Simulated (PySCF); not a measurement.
| atom | x (Å) | y (Å) | z (Å) |
| --- | --- | --- | --- |
| C | -1.1420 | -1.0771 | -0.6111 |
| N | -0.5968 | 0.1087 | 0.0497 |
| Al | -1.3194 | 1.7562 | 0.0862 |
| Si | 0.9370 | -0.1112 | 0.8552 |
| N | 2.1021 | -0.5877 | -0.3212 |
| H | -1.3039 | -1.8837 | 0.1075 |
| H | -2.0988 | -0.8372 | -1.0791 |
| H | -0.4612 | -1.4450 | -1.3814 |
| H | -2.4709 | 2.1170 | 1.0499 |
| H | -0.8405 | 2.8566 | -0.8903 |
| H | 0.9095 | -1.2119 | 1.8189 |
| H | 1.1124 | 1.2127 | 1.5022 |
| H | 2.1387 | -0.0737 | -1.1881 |
| H | 3.0333 | -0.8243 | -0.0204 |

Geometry: GFN2-xTB.

The calculation used PySCF 2.14.0, B3LYP/def2-SVPD, SCF density, gas phase.

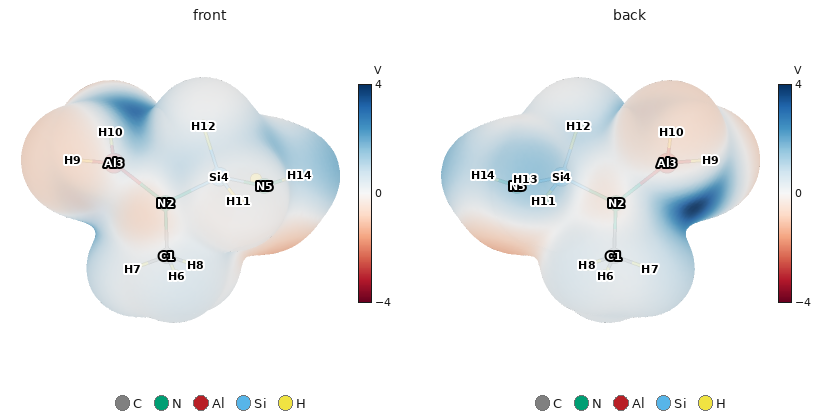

CH$_{9}$AlN$_{2}$Si. The electrostatic potential painted on the density surface at 0.002 e/bohr³, seen from the front and from behind; the colour scale runs from red (negative) to blue (positive).

> Which sites attract a positive test charge, and which a negative one?

A positive charge is drawn to the negative regions and a negative charge to the positive ones. The most negative region (about −1.1 V) lies over N5, the most positive (about +3.7 V) over Al3. N5 is a likely acceptor of a hydrogen bond.

Timing: the TDDFT B3LYP/def2-SVPD run behind this (14 atoms in its input) took 43 s of wall time on one thread of Arm Neoverse N1, with a peak memory of 0.72 GiB. The host was shared, so the time is rough.
